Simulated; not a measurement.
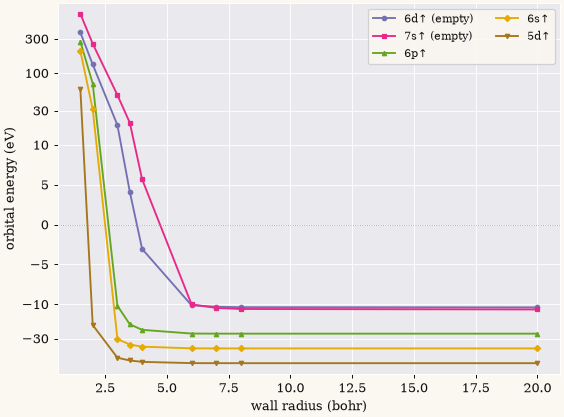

The radon ion Rn²⁺ in the configuration [Xe] 4f14 5d10 6s2 6p4 (high spin). It is put inside a hard spherical wall of varying radius. Computed with the in-house radial solver: scalar-relativistic Kohn-Sham, PBEsol, spin-polarised, spherical densities, point nucleus. The plot shows the outer orbital energies (spin up), on a scale that is linear within ±10 eV and logarithmic beyond.

### Describe the level shifts under confinement.

The levels rise as the wall closes in: 6d↑ goes from −11.0 eV at 20 bohr to 368.2 eV at 1.5 bohr and passes zero between 4 and 3.5 bohr. On compression 6d↑ drops below 7s↑ between 7 and 6 bohr; the level of higher l rises less. The fastest to rise is 7s↑ (by 682.2 eV), the slowest 5d↑ (by 126.2 eV): the wall presses hardest on the most extended orbitals.

Time and hardware: 9 timed runs behind this took 0.29 to 0.33 s of wall time each (median 0.32 s), on one thread (processor not recorded).
